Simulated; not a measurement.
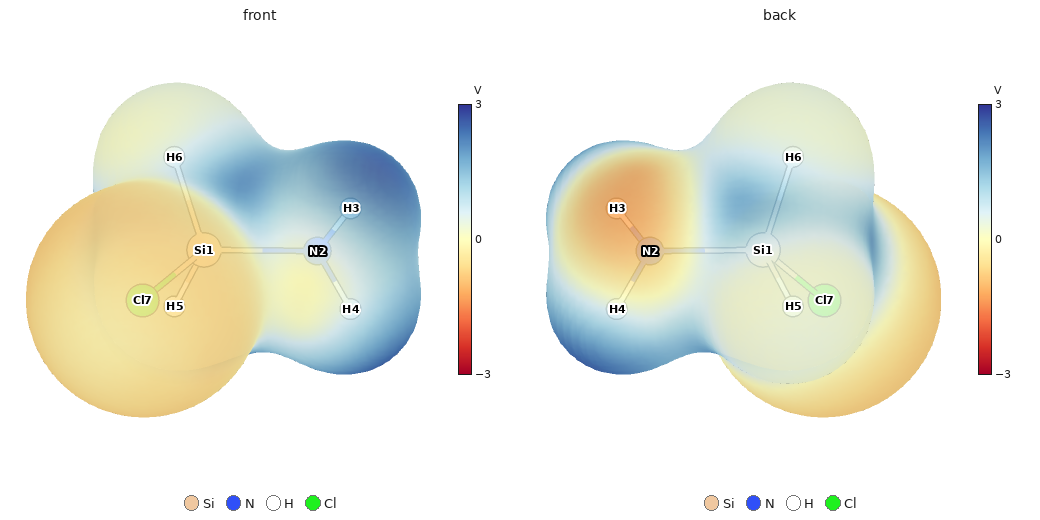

*ClH4NSi. The electrostatic potential painted on the density surface at 0.004 e/bohr³, seen from the front and from behind; red is negative and blue positive.*

Computed with RKS r2SCANh-D4/def2-SVP.

```xyz
7

Si   -0.0103    0.0235    0.0616
N     0.0553    0.1417    1.7677
H    -0.7991    0.2396    2.3040
H     0.7444   -0.3896    2.2873
H     1.3702    0.1412   -0.4643
H    -0.9167    1.0813   -0.4444
Cl   -0.7579   -1.7845   -0.6736
```

Question: Which sites attract a positive test charge, and which a negative one?

Answer: A positive charge is drawn to the negative regions and a negative charge to the positive ones. The most negative region (about −1.2 V) lies over N2, the most positive (about +2.5 V) over H3 and H4. N2 is a likely acceptor of a hydrogen bond.

Run time: the r2SCANh-D4/def2-SVP relaxation behind this (7 atoms in its input) took 17 s (wall time) on 2 threads of Intel Xeon Platinum 8259CL (Skylake/Cascade Lake), with a peak memory of 0.17 GiB. The host was shared, so the time is rough. The program was a development build.
